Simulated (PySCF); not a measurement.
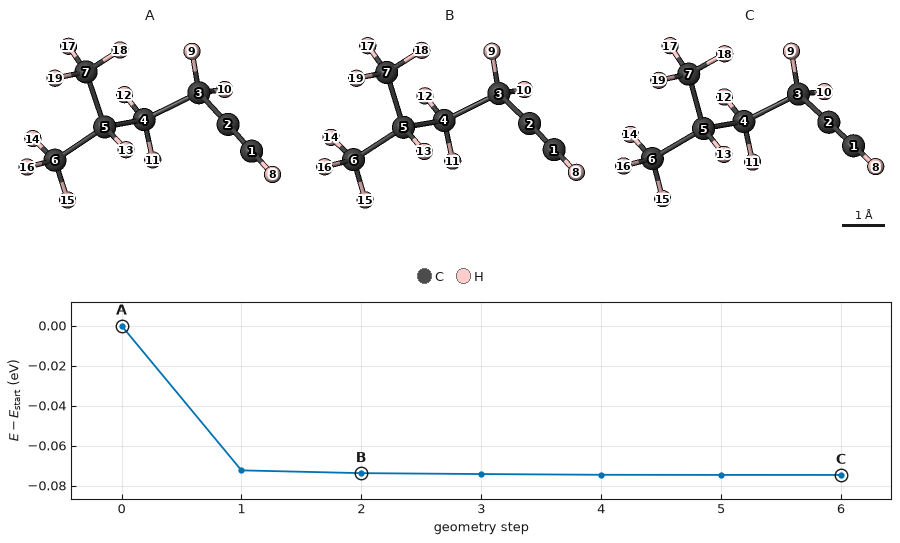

Frames of a relaxation of C$_{7}$H$_{12}$, marked on the history of the run. Style: ball-and-stick. Shown face on.

The start comes from GFN2-xTB.

Theory: PySCF 2.14.0, density-fitted response routines, PBE0-D3(BJ)/def2-SVP geometry optimisation, gas phase. 

Q: Describe the path.

A: H8 moves most after the best rigid fit: 0.25 Å. Largest moves by element: H 0.25 Å, C 0.16 Å. Among the contacts that change: C1–H8 1.049 → 1.074 Å, C1–C2 1.197 → 1.212 Å, C5–H13 1.096 → 1.105 Å, C2–C3 1.449 → 1.458 Å. Among the angles between lasting bonds that change: H9–C3–H10 107.9° → 105.7°, C2–C3–C4 111.8° → 113.9°. After 6 geometry steps the energy has fallen by 0.075 eV. From step 0 to 2: H8 moves most (0.12 Å), energy −0.074 eV. From step 2 to 6: H8 moves most (0.16 Å), energy −0.001 eV.

| step | E − E(0), eV |
| --- | --- |
| 0 | 0.0000 |
| 1 | -0.0724 |
| 2 | -0.0738 |
| 3 | -0.0742 |
| 4 | -0.0746 |
| 5 | -0.0747 |
| 6 | -0.0747 |

Cost: the PBE0-D3(BJ)/def2-SVP geometry optimisation behind this (19 atoms in its input) took 49 s of wall time on one thread of Intel Xeon 6975P-C, with a peak memory of 0.66 GiB. The host was shared, so the time is rough.
